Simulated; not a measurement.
# MnSb: energy against volume, part 3 of 3

The task, for MnSb: follow energy and moments against volume.

DFT PBE, scalar-relativistic, plane waves, PAW. Earlier steps stand in the parts before.

## 6. V/V0 = 1.04, start: antiferromagnetic, doubled cell, propagation vector (0, 1/2, 1/2)

Contents of input.yaml:

```yaml
crystal:
  lattice:
    - [3.4079075536, 0.0, 0.0]
    - [0.0, 3.4079075536, 3.4079075536]
    - [0.0, 0.0, 6.8158151072]
  atoms:
    - { symbol: Mn, position: [1.0, 0.0, 1.0], spin: 4.0 }
    - { symbol: Sb, position: [0.5, 0.5, 0.0] }
    - { symbol: Mn, position: [1.0, 0.0, 0.5], spin: -4.0 }
    - { symbol: Sb, position: [0.5, 0.5, 0.5] }
basis:
  ecutwfc: 420
kpoints:
  mp_grid: { grid: [12, 12, 6] }
hamiltonian:
  xc: pbe
scf:
  occupations: { method: gaussian, width: 0.1 }
  lower_state_search: "off"
output:
  forces: true
  stress: true
  eigenvalues: true
  populations: true
magnetization:
  spin_polarized: true
```

The run is started by

```console
$ dft run input.yaml --threads 1 --pin off --max-ram 2560MiB --backend cpu --events-out ev --progress --plain --runs-dir out
```

Output:

```text
[... 41 lines left out ...]
SCF 1 converged in 10 iterations: F = -20765.621995 eV  dr2 = 7.24e-9
SCF converged after 10 iterations
Magnetization: 0.0000 μB (30.0000 up, 30.0000 down)
Absolute magnetization: 7.7569 μB (∫|ρ↑−ρ↓|, with the PAW one-centre terms)
Spin contamination: 3.6780 ħ² per cell (⟨S²⟩ above its minimum at these occupations)
Per-site moments (μB) at R_I (Å): [(3.5907465898771034, 1.2174254875061725), (3.5092603625194857e-16, 1.2174254875061725), (-3.5907465898771034, 1.2174254875061725), (-3.5092603625194857e-16, 1.2174254875061725)]
Free energy (F): -20765.621995 eV
Harris-Foulkes:  -20765.621995 eV  (|F-HF|=1.67e-9)
Internal energy: -20765.601765 eV  (E = F + TS)
E sigma→0 (E₀):  -20765.611880 eV
Entropy (-TS):   -0.020230 eV (-5.057 meV/atom)
Fermi energy:    13.834492 eV
--- Per-component energies (eV) ---
  E_band       = -741.281446
  E_kinetic    = 1021.618099
  E_local      = -6753.061026  (includes V_loc(G=0)·N_el)
  E_nonlocal   = 1224.109745
  E_hartree    = 2926.352891
  E_xc         = -501.648771
  E_vxc        = -480.069481  (∫ρ·V_xc dr)
  E_paw        = -11763.286100  (= ΣΔE_a)
  E_vpaw       = -1606.585326  (= ΣTr[D̂ρ^β])
  E_aug_tail   = -0.000023  (compensation charges beyond the density's cutoff)
  E_ewald      = -6919.686581
  E_smearing   = -0.020230  (= −TS)
  E_closure    = -0.000000  (closes the sum)
  Σ components = -20765.621995   (vs F -20765.621995, Δ=0.00e0)
--- Forces (eV/Å), atoms counted from 1 ---
  atom   1  Mn     0.00000000    -0.00000000     0.00000000
  atom   2  Sb    -0.00000000     0.00000000    -0.00000000
  atom   3  Mn     0.00000000     0.00000000     0.00000000
  atom   4  Sb    -0.00000000    -0.00000000    -0.00000000
  max |Σ_I F_I| component: 6.31e-29 eV/Å
--- Stress (GPa, compression-positive) ---
       -2.113380       0.000000      -0.000000
        0.000000      -1.570873       0.000000
       -0.000000       0.000000      -1.570873
  P = ⅓ Tr σ = -1.7517 GPa (-17.517 kbar)
--- Band table (eV; the first three rows and the last of 224) ---
  k-point 0 ↑: bands = ["-67.3232", "-63.5862", "-36.0875", "-36.0875", "-36.0766", "-32.4213", "-32.4213", "-32.4035", "-15.3187", "-15.3088", "-15.2830", "-15.2829", "-15.2721", "-15.2721", "-15.2486", "-15.2486", "-15.2431", "-15.2092", "1.4068", "4.8672", "9.1736", "9.1736", "10.5374", "10.9916", "11.4576", "11.4576", "11.9446", "12.4261", "14.3408", "14.3431", "14.3431", "14.4666", "14.5698", "14.5698", "15.1111", "15.1783", "17.5213", "17.7533", "20.4855", "20.4991", "22.6814"]
  k-point 1 ↑: bands = ["-67.3232", "-63.5862", "-36.0876", "-36.0875", "-36.0767", "-32.4214", "-32.4214", "-32.4035", "-15.3161", "-15.3023", "-15.2852", "-15.2799", "-15.2713", "-15.2711", "-15.2494", "-15.2492", "-15.2454", "-15.2160", "1.5751", "4.5480", "9.0255", "9.3053", "10.6687", "10.9403", "11.3833", "11.4600", "11.8355", "12.8651", "13.5386", "13.5713", "14.0216", "14.5651", "14.9509", "15.0665", "15.2639", "15.5751", "17.5874", "18.6354", "20.7629", "21.1300", "21.8834"]
  k-point 2 ↑: bands = ["-67.3232", "-63.5862", "-36.0877", "-36.0875", "-36.0767", "-32.4216", "-32.4214", "-32.4035", "-15.3093", "-15.2914", "-15.2843", "-15.2719", "-15.2695", "-15.2689", "-15.2520", "-15.2513", "-15.2507", "-15.2345", "2.0668", "3.7492", "9.1593", "9.6618", "10.6991", "10.7522", "11.2160", "11.2495", "11.4648", "12.8069", "12.8331", "13.5784", "13.7440", "14.5558", "15.1762", "15.3397", "15.8472", "16.9518", "17.4955", "19.6048", "20.9141", "22.2805", "22.6871"]
  k-point 111 ↓: bands = ["-67.3226", "-63.5855", "-36.0883", "-36.0866", "-36.0866", "-32.4202", "-32.4202", "-32.4178", "-15.3008", "-15.2850", "-15.2791", "-15.2791", "-15.2769", "-15.2625", "-15.2625", "-15.2610", "-15.2107", "-15.2107", "4.8707", "4.8707", "9.1666", "9.1666", "9.1691", "9.1871", "10.7796", "11.1116", "11.2965", "11.7330", "11.7330", "12.7445", "14.0612", "14.2930", "14.8920", "14.8920", "15.7275", "15.7522", "17.4258", "17.6287", "22.4631", "22.6208", "22.6208"]
--- Löwdin populations: 4 sites ---
  site symbol       q [e]    m [muB]
     0     Mn     14.4130     3.7293
     1     Sb     15.3754     0.0000
     2     Mn     14.4130    -3.7293
     3     Sb     15.3754     0.0000
  spilling = 0.007053 (of n_electrons = 60.000000)
```

It took 25 s on 1 thread of Arm Neoverse V2, shared host; peak memory 0.67 GiB.

Read-out: -5191.4030 eV/atom at zero smearing, pressure -1.75 GPa and no gap on the mesh. Site moments in spheres: Mn +3.59, Mn -3.59 μB; cell moment 0.00 μB.

## 7. V/V0 = 1.1, start: antiferromagnetic, doubled cell, propagation vector (0, 1/2, 1/2)

Edit input.yaml of step 6 so:

```diff
@@ -2,5 +2,5 @@
   lattice:
-    - [3.4079075536, 0.0, 0.0]
-    - [0.0, 3.4079075536, 3.4079075536]
-    - [0.0, 0.0, 6.8158151072]
+    - [3.4722228207, 0.0, 0.0]
+    - [0.0, 3.4722228207, 3.4722228207]
+    - [0.0, 0.0, 6.9444456413]
   atoms:
```

The run is started by

```console
$ dft run input.yaml --threads 1 --pin off --max-ram 2560MiB --backend cpu --events-out ev --progress --plain --runs-dir out
```

Output:

```text
Warning: RAYON_NUM_THREADS=1 ignored (pool sized by the plan → 1); use --threads N
[... 9 set-up lines as earlier in the session ...]
Crystal: 4 atoms, lattice volume = 83.725 Å³
Basis set: ecut = 420 eV, 1639 PW (Γ), exchange–correlation on 48×72×96 points (8 copies of the dense FFT grid, shifted against one another)
Bands: 41, of which v1, the nominal top of the filled ones, is band 30 counted from 1 (29 counted from 0)
[... 1 set-up line as earlier in the session ...]
Space group: P4/mmm (ITA 123), of the structure as read, at distance tolerance 4.4e-5 Å
Magnetic group: BNS 123.349 (UNI 1009), of the structure as read, at distance tolerance 4.4e-5 Å
k-points: 112 of 864
[... 6 set-up lines as earlier in the session ...]
Starting moments: Σ|m| = 8 μB on 2 of 4 sites
Starting magnetic order: antiferromagnet; a translation exchanges its spin sublattices: spin-degenerate at every k-point
[... 2 set-up lines as earlier in the session ...]
SCF iter   1: F=—  HF=-20766.149565 eV  |F-HF|=—  |Δ(HF+E_count)|=         —  Δρ=4.14e-2 (↑4.14e-2 ↓4.14e-2)  dr2=5.86e0  dr2_m=1.18e-1  M=0.000 μB ∫|m|=7.405 μB  β_m=0.30  ethr=3.10e-3  ⟨swp⟩=6.7  Hψ=18337  notcnv=0  defer=27
preconditioner: auto → Kerker (q_TF=auto, 2.581 Å⁻¹)  [metal: Δε(μ)=0.016 eV  Ē_g=7.111 eV  σ=0.100 eV  W_gap=0.09  n_scr=30 (ndim 8)  ℏωp=19.9 eV  f_vac=0.000  D(μ)=5.03/eV (n_scr^D=46)]
spin=Collinear: Kerker preconditioning applied to the charge; magnetization (m = ρ↑ − ρ↓) channel mixes plain (no charge-response kernel on spin).
SCF iter   2: F=—  HF=-20765.550814 eV  |F-HF|=—  |Δ(HF+E_count)|=   5.99e-1  Δρ=8.56e-3 (↑8.56e-3 ↓8.56e-3)  dr2=1.00e-1  dr2_m=2.48e-2  M=0.000 μB ∫|m|=7.958 μB  β_m=0.30  ethr=3.10e-3  ⟨swp⟩=2.7  Hψ=7381  notcnv=0  defer=349
Mixer restart at iter 2: flushing history
spin-set hold released at iteration 2 (the charge has settled, or the pull on large starting moments outlasts its swing): the magnetisation degrees of freedom join the quasi-Newton model from the next iteration; the mixer history was flushed
SCF iter   3: F=—  HF=-20765.534317 eV  |F-HF|=—  |Δ(HF+E_count)|=   1.65e-2  Δρ=5.51e-3 (↑5.51e-3 ↓5.51e-3)  dr2=8.18e-2  dr2_m=1.06e-2  M=0.000 μB ∫|m|=7.960 μB  β_m=0.45  ethr=1.67e-4  ⟨swp⟩=2.0  Hψ=6798  notcnv=0  defer=354
SCF iter   4: F=—  HF=-20765.531582 eV  |F-HF|=—  |Δ(HF+E_count)|=   2.74e-3  Δρ=3.19e-3 (↑3.19e-3 ↓3.19e-3)  dr2=1.96e-2  dr2_m=2.55e-3  M=0.000 μB ∫|m|=8.024 μB  β_m=0.61  ethr=1.36e-4  ⟨swp⟩=2.0  Hψ=5735  notcnv=0  defer=354
SCF iter   5: F=—  HF=-20765.536322 eV  |F-HF|=—  |Δ(HF+E_count)|=   4.74e-3  Δρ=1.53e-3 (↑1.53e-3 ↓1.53e-3)  dr2=3.50e-3  dr2_m=8.75e-4  M=0.000 μB ∫|m|=8.094 μB  β_m=0.80  ethr=3.27e-5  ⟨swp⟩=2.0  Hψ=7910  notcnv=0  defer=354
SCF iter   6: F=—  HF=-20765.537366 eV  |F-HF|=—  |Δ(HF+E_count)|=   1.04e-3  Δρ=4.58e-4 (↑4.58e-4 ↓4.58e-4)  dr2=4.41e-4  dr2_m=2.76e-5  M=0.000 μB ∫|m|=8.119 μB  β_m=0.90  ethr=5.84e-6  ⟨swp⟩=2.0  Hψ=5580  notcnv=0  defer=354
SCF iter   7: F=—  HF=-20765.537428 eV  |F-HF|=—  |Δ(HF+E_count)|=   6.23e-5  Δρ=2.02e-4 (↑2.02e-4 ↓2.02e-4)  dr2=1.04e-4  dr2_m=1.74e-6  M=0.000 μB ∫|m|=8.125 μB  β_m=0.95  ethr=7.35e-7  ⟨swp⟩=1.6  Hψ=4412  notcnv=0  defer=354
SCF iter   8: F=—  HF=-20765.537439 eV  |F-HF|=—  |Δ(HF+E_count)|=   1.04e-5  Δρ=5.03e-5 (↑5.03e-5 ↓5.03e-5)  dr2=9.86e-6  dr2_m=1.83e-7  M=0.000 μB ∫|m|=8.127 μB  β_m=0.98  ethr=1.73e-7  ⟨swp⟩=2.0  Hψ=5057  notcnv=0  defer=354
SCF iter   9: F=—  HF=-20765.537439 eV  |F-HF|=—  |Δ(HF+E_count)|=   4.15e-7  Δρ=1.36e-5 (↑1.36e-5 ↓1.36e-5)  dr2=7.11e-7  dr2_m=1.36e-8  M=0.000 μB ∫|m|=8.127 μB  β_m=0.99  ethr=1.64e-8  ⟨swp⟩=1.2  Hψ=4490  notcnv=0  defer=354
iter 10 met the thresholds in force, and the SCF goes on: an eigenvalue changes by 0.54 meV, over its tolerance of 0.50 meV (output.eigenvalues, Limitations)
SCF iter  10: F=-20765.537439 eV  HF=-20765.537439 eV  |F-HF|=1.45e-8  |Δ(HF+E_count)|=   1.17e-8  Δρ=3.11e-6 (↑3.11e-6 ↓3.11e-6)  dr2=1.51e-8  dr2_m=2.29e-9  M=0.000 μB ∫|m|=8.127 μB  β_m=0.99  ethr=1.67e-10  ⟨swp⟩=10.1  Hψ=21738  notcnv=0
SCF iter  11: F=-20765.537439 eV  HF=-20765.537439 eV  |F-HF|=1.36e-9  |Δ(HF+E_count)|=   1.42e-9  Δρ=7.47e-7 (↑7.47e-7 ↓7.47e-7)  dr2=1.60e-9  dr2_m=3.74e-11  M=0.000 μB ∫|m|=8.127 μB  ethr=2.51e-11  ⟨swp⟩=2.0  Hψ=12731  notcnv=0
SCF 1 converged in 11 iterations: F = -20765.537439 eV  dr2 = 1.60e-9
SCF converged after 11 iterations
an eigenvalue changed by more than its tolerance at an iteration that met the thresholds in force, so the SCF went on 1 time: the last check found none over its tolerance
Magnetization: 0.0000 μB (30.0000 up, 30.0000 down)
Absolute magnetization: 8.1408 μB (∫|ρ↑−ρ↓|, with the PAW one-centre terms)
Spin contamination: 3.9267 ħ² per cell (⟨S²⟩ above its minimum at these occupations)
Per-site moments (μB) at R_I (Å): [(3.776929389584301, 1.2404011827536283), (6.456768044286001e-17, 1.2404011827536283), (-3.776929389584301, 1.2404011827536283), (-6.456768044286001e-17, 1.2404011827536283)]
Free energy (F): -20765.537439 eV
Harris-Foulkes:  -20765.537439 eV  (|F-HF|=1.36e-9)
Internal energy: -20765.519258 eV  (E = F + TS)
E sigma→0 (E₀):  -20765.528349 eV
Entropy (-TS):   -0.018181 eV (-4.545 meV/atom)
Fermi energy:    12.930203 eV
--- Per-component energies (eV) ---
  E_band       = -795.054267
  E_kinetic    = 1017.536853
  E_local      = -6953.099152  (includes V_loc(G=0)·N_el)
  E_nonlocal   = 1225.016547
  E_hartree    = 3000.039846
  E_xc         = -499.933181
  E_vxc        = -477.716132  (∫ρ·V_xc dr)
  E_paw        = -11763.565496  (= ΣΔE_a)
  E_vpaw       = -1606.869297  (= ΣTr[D̂ρ^β])
  E_aug_tail   = -0.000022  (compensation charges beyond the density's cutoff)
  E_ewald      = -6791.514654
  E_smearing   = -0.018181  (= −TS)
  E_closure    = 0.000000  (closes the sum)
  Σ components = -20765.537439   (vs F -20765.537439, Δ=0.00e0)
--- Forces (eV/Å), atoms counted from 1 ---
  atom   1  Mn    -0.00000000     0.00000000    -0.00000000
  atom   2  Sb     0.00000000    -0.00000000     0.00000000
  atom   3  Mn     0.00000000    -0.00000000    -0.00000000
  atom   4  Sb     0.00000000     0.00000000    -0.00000000
  max |Σ_I F_I| component: 5.05e-29 eV/Å
--- Stress (GPa, compression-positive) ---
       -4.443650       0.000000      -0.000000
        0.000000      -3.985691       0.000000
       -0.000000       0.000000      -3.985691
  P = ⅓ Tr σ = -4.1383 GPa (-41.383 kbar)
--- Band table (eV; the first three rows and the last of 224) ---
  k-point 0 ↑: bands = ["-68.3963", "-64.4799", "-37.1562", "-37.1519", "-37.1519", "-33.3117", "-33.3117", "-33.3004", "-16.1717", "-16.1620", "-16.1426", "-16.1397", "-16.1346", "-16.1346", "-16.1130", "-16.1130", "-16.1081", "-16.0810", "0.8602", "4.0633", "8.4788", "8.4788", "9.6058", "10.0362", "10.4281", "10.4281", "10.8487", "11.6054", "13.3568", "13.3591", "13.3591", "13.5763", "13.6827", "13.6827", "14.1515", "14.1523", "16.2871", "16.3053", "19.3620", "19.3779", "21.5029"]
  k-point 1 ↑: bands = ["-68.3963", "-64.4799", "-37.1562", "-37.1520", "-37.1519", "-33.3118", "-33.3117", "-33.3004", "-16.1697", "-16.1567", "-16.1444", "-16.1374", "-16.1340", "-16.1339", "-16.1136", "-16.1135", "-16.1100", "-16.0865", "1.0188", "3.7758", "8.3051", "8.6011", "9.7287", "10.0086", "10.3649", "10.4300", "10.7925", "12.0505", "12.5007", "12.6179", "13.1153", "13.6793", "14.0240", "14.0798", "14.2821", "14.5400", "16.3705", "17.1934", "19.6229", "19.9888", "20.6820"]
  k-point 2 ↑: bands = ["-68.3963", "-64.4799", "-37.1562", "-37.1520", "-37.1519", "-33.3119", "-33.3117", "-33.3004", "-16.1641", "-16.1495", "-16.1420", "-16.1328", "-16.1324", "-16.1311", "-16.1152", "-16.1148", "-16.1144", "-16.1015", "1.4810", "3.0472", "8.3865", "8.9227", "9.7826", "9.9047", "10.2499", "10.2775", "10.4338", "11.7111", "11.8169", "12.7744", "12.8701", "13.6723", "14.2510", "14.3464", "14.7719", "15.8361", "16.3027", "18.2916", "19.6941", "20.9437", "21.4170"]
  k-point 111 ↓: bands = ["-68.3958", "-64.4794", "-37.1651", "-37.1513", "-37.1513", "-33.3115", "-33.3108", "-33.3108", "-16.1580", "-16.1416", "-16.1391", "-16.1391", "-16.1390", "-16.1246", "-16.1246", "-16.1224", "-16.0816", "-16.0816", "4.0660", "4.0660", "8.4700", "8.4727", "8.4727", "8.4941", "9.8562", "10.1699", "10.2860", "10.6688", "10.6688", "11.7291", "13.0734", "13.4410", "13.9275", "13.9275", "14.7247", "14.7786", "16.2065", "16.4152", "21.2593", "21.4298", "21.4298"]
--- Löwdin populations: 4 sites ---
  site symbol       q [e]    m [muB]
     0     Mn     14.3600     3.9155
     1     Sb     15.4363     0.0000
     2     Mn     14.3600    -3.9155
     3     Sb     15.4363     0.0000
  spilling = 0.006791 (of n_electrons = 60.000000)
```

Run time: 31 s. Hardware: 1 thread of Arm Neoverse V2, shared host; peak memory 0.69 GiB.

Read-out: -5191.3821 eV/atom at zero smearing, pressure -4.14 GPa and no gap on the mesh. Site moments in spheres: Mn +3.78, Mn -3.78 μB; cell moment 0.00 μB.

## 8. V/V0 = 1.18, start: antiferromagnetic, doubled cell, propagation vector (0, 1/2, 1/2)

Edit input.yaml of step 7 so:

```diff
@@ -2,5 +2,5 @@
   lattice:
-    - [3.4722228207, 0.0, 0.0]
-    - [0.0, 3.4722228207, 3.4722228207]
-    - [0.0, 0.0, 6.9444456413]
+    - [3.554435964, 0.0, 0.0]
+    - [0.0, 3.554435964, 3.554435964]
+    - [0.0, 0.0, 7.108871928]
   atoms:
@@ -24,2 +24,6 @@
   populations: true
+  write_density: true
+  write_potential: true
+  elf: true
+  volumetric_format: npy
 magnetization:
```

The run is started by

```console
$ dft run input.yaml --threads 1 --pin off --max-ram 2560MiB --backend cpu --events-out ev --progress --plain --runs-dir out
```

Output, shortened:

```text
[...]
SCF converged after 11 iterations
an eigenvalue changed by more than its tolerance at an iteration that met the thresholds in force, so the SCF went on 1 time: the last check found none over its tolerance
Magnetization: 0.0000 μB (30.0000 up, 30.0000 down)
Absolute magnetization: 8.5218 μB (∫|ρ↑−ρ↓|, with the PAW one-centre terms)
[...]
       -6.847210       0.000000       0.000000
        0.000000      -6.539267      -0.000000
       -0.000000      -0.000000      -6.539267
  P = ⅓ Tr σ = -6.6419 GPa (-66.419 kbar)
--- Band table (eV; the first three rows and the last of 224) ---
[...]
--- Löwdin populations: 4 sites ---
  site symbol       q [e]    m [muB]
     0     Mn     14.3085     4.0989
     1     Sb     15.4972    -0.0000
     2     Mn     14.3085    -4.0989
     3     Sb     15.4972    -0.0000
  spilling = 0.006480 (of n_electrons = 60.000000)
```

Run time: 37 s. Hardware: 1 thread of Arm Neoverse V2, shared host; peak memory 0.71 GiB.

By site:

```csv
atom,moment in the atom's sphere (μB),Löwdin electrons
Mn1,3.96,14.31
Sb2,0.00,15.50
Mn3,-3.96,14.31
Sb4,0.00,15.50
```

The Löwdin counts miss 0.39 of the 60 electrons, which the atomic orbitals do not span, so they are no charges.

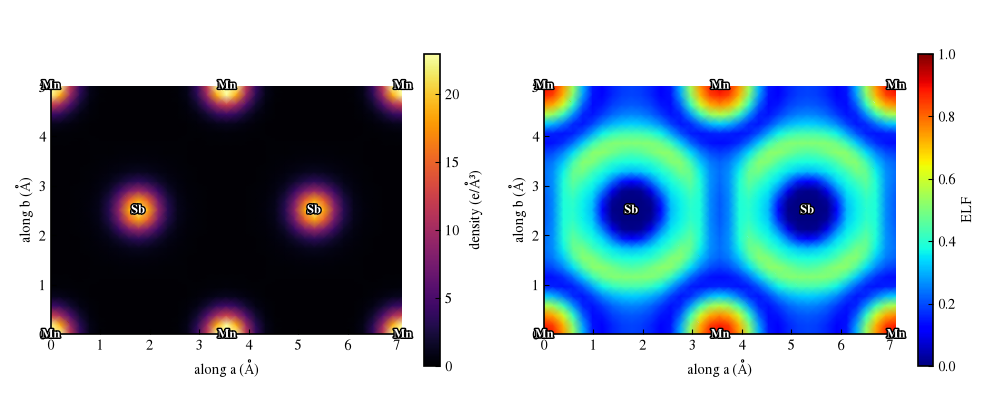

Density (left) and ELF (right) in a lattice plane of the grid's cell (edges 3.55 and 5.03 Å, at 0.000 of the third edge), which holds Mn and Sb. Only atoms in the plane are labelled; the density scale stops at 22.94 e/Å³. Both are smooth fields of the valence electrons: close to the nuclei they are not physical.

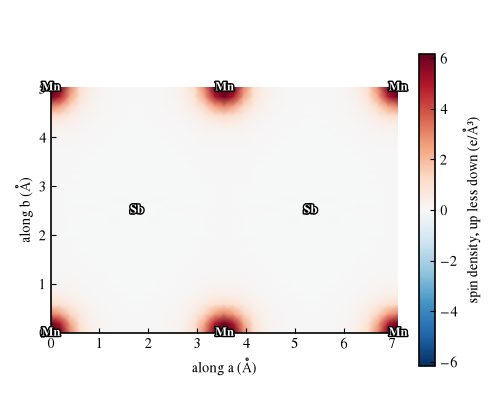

Spin density in a lattice plane of the grid's cell (edges 3.55 and 5.03 Å, at 0.000 of the third edge), which holds Mn and Sb.

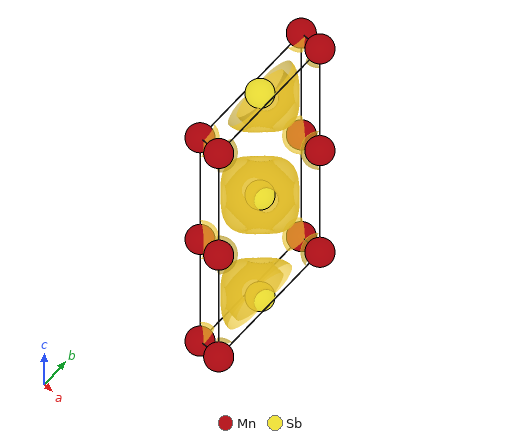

Surface of ELF = 0.44, drawn in one cell.

Outside the cores ELF peaks at 0.52 on the Sb–Mn line, 1.4 Å from Sb; 0.50 beside Sb, off the lines to its neighbours, 1.4 Å from Sb.

Result: -5191.3304 eV/atom at zero smearing, pressure -6.64 GPa and no gap on the mesh. Site moments in spheres: Mn +3.96, Mn -3.96 μB; cell moment 0.00 μB.

## 9. Summary: the volume

The cell is scaled evenly at fixed fractional positions; V0 is the volume of the base cell. Start: antiferromagnetic, doubled cell, propagation vector (0, 1/2, 1/2). Site moments are spin moments in atom-centred spheres that scale with the neighbour distance.

| V/V0 | energy above the lowest (meV/atom) | pressure (GPa) | cell moment (μB) | site moments (μB) |
| --- | --- | --- | --- | --- |
| 0.80 | 164 | 16.0 | 0.00 | Mn +2.02, Mn -2.02 |
| 0.86 | 73.1 | 9.6 | 0.00 | Mn +2.62, Mn -2.62 |
| 0.92 | 21.6 | 5.0 | 0.00 | Mn +3.04, Mn -3.04 |
| 0.96 | 4.71 | 2.3 | 0.00 | Mn +3.25, Mn -3.25 |
| 1.00 | 0.00 | 0.0 | 0.00 | Mn +3.43, Mn -3.43 |
| 1.04 | 4.25 | -1.8 | 0.00 | Mn +3.59, Mn -3.59 |
| 1.10 | 25.1 | -4.1 | 0.00 | Mn +3.78, Mn -3.78 |
| 1.18 | 76.8 | -6.6 | 0.00 | Mn +3.96, Mn -3.96 |

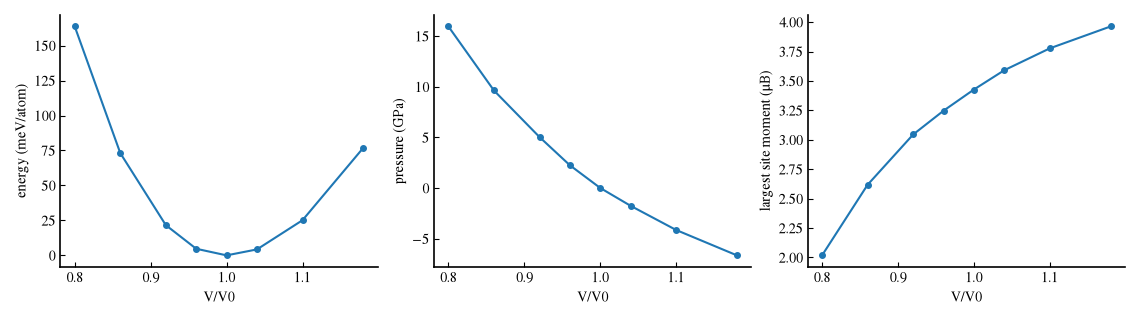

Energy above the lowest point and pressure, with the largest site moment against volume.

## 10. Outcome

This closing draws on all 3 parts.

| quantity | value |
| --- | --- |
| lowest point, start “antiferromagnetic, doubled cell, propagation vector (0, 1/2, 1/2)” | V/V0 = 1.00 |

In words: For the start “antiferromagnetic, doubled cell, propagation vector (0, 1/2, 1/2)” the lowest point lies at V/V0 = 1.00. The pressure passes through zero near V/V0 = 1.000, about 19.03 Å³/atom. The largest site moment goes from 2.02 μB at the smallest volume to 3.96 μB at the largest, growing as the bands narrow. The runs treat Sb without spin-orbit coupling.
